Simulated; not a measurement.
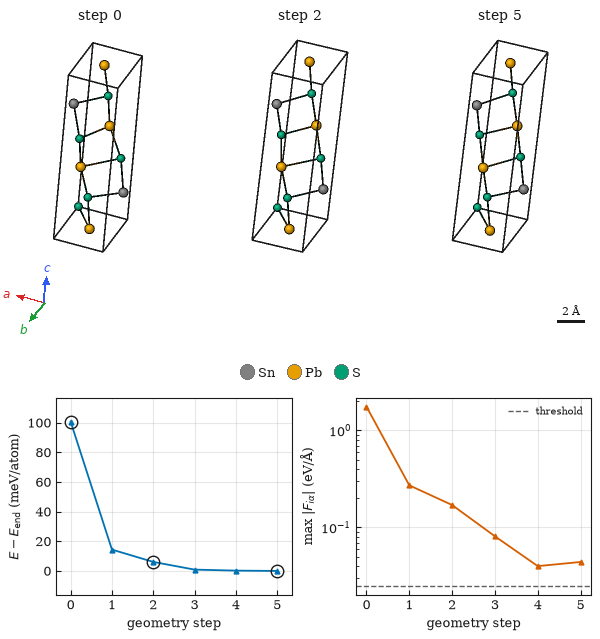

Frames of a relaxation of crystalline Sn₂Pb₃S₅ (a generated structure, set up in P1) (coarse preliminary run), marked on the history of the run. Style: ball-and-stick. Shown: the cell of the calculation, reduced to other axes, from a free direction. Lengths and directions refer to the drawn axes.

Level of theory: DFT PBE, scalar-relativistic, plane waves, PAW. (plane-wave cutoff 420 eV; k-point mesh 6 × 6 × 6; occupations gaussian; smearing width 0.2 eV; no spin polarisation; cell and atoms relaxed; force threshold 0.025 eV/Å; at most 60 steps)

Question: Describe the path.

Answer: The run was cut off at its time limit before the relaxation converged, so the last structure is only a point on the way. The largest move relative to the cell is that of a Pb atom, 0.36 Å in a general direction near [−3 −1 0]. By element the largest moves are Pb 0.36 Å, S 0.29 Å, Sn 0.24 Å. Cell: a 4.170 → 4.213 Å (+1.0 %), b 4.233 → 4.237 Å (+0.1 %), c 14.754 → 15.192 Å (+3.0 %), α 97.4° → 98.2°, β 94.9° → 97.9°, γ 91.3° → 90.2°. Volume +3.4 %. Among the contacts that change: Pb–S 2.512 → 2.958 Å, Pb–S 3.405 → 3.013 Å, S–Sn 3.242 → 2.873 Å, Pb–S 3.303 → 2.941 Å. Bond angles that change, for instance: S–Pb–S 104.3° → 89.6°, Pb–S–Pb 104.3° → 89.6°, Pb–S–Pb 99.1° → 87.3°. The space group stays P1 (No. 1). The energy falls by 101 meV per atom in 5 geometry steps. The largest force component goes from 1.8 to 0.044 eV/Å. Pressure: 3.53 GPa at the start and −0.16 GPa at the end. From step 0 to 2: a Pb atom moves most (0.32 Å), volume +3.6 %, energy −94.7 meV per atom. From step 2 to 5: an S atom moves most (0.15 Å), volume −0.2 %, energy −6.1 meV per atom.

```csv
step,"E − E(0), meV/atom","largest force component, eV/Å","pressure, GPa","volume, Å³/atom"
0,0.00,1.7589,3.53,25.718
1,-86.34,0.2721,-0.32,26.862
2,-94.66,0.1704,-0.18,26.650
3,-99.86,0.0812,0.08,26.479
4,-100.54,0.0400,-0.05,26.518
5,-100.76,0.0441,-0.16,26.584
```

The PBE cell relaxation behind this (10 atoms in its input) was stopped at its time limit after 9.7 min of wall time on 4 threads of AMD EPYC (Zen 3), with a peak memory of 1.5 GiB. The command was `dft run input.yaml --threads 4 --pin off --max-ram 8192MiB --backend cpu --events-out ev --progress --plain --runs-dir out`. The host was shared, so the time is rough. The program was a development build.
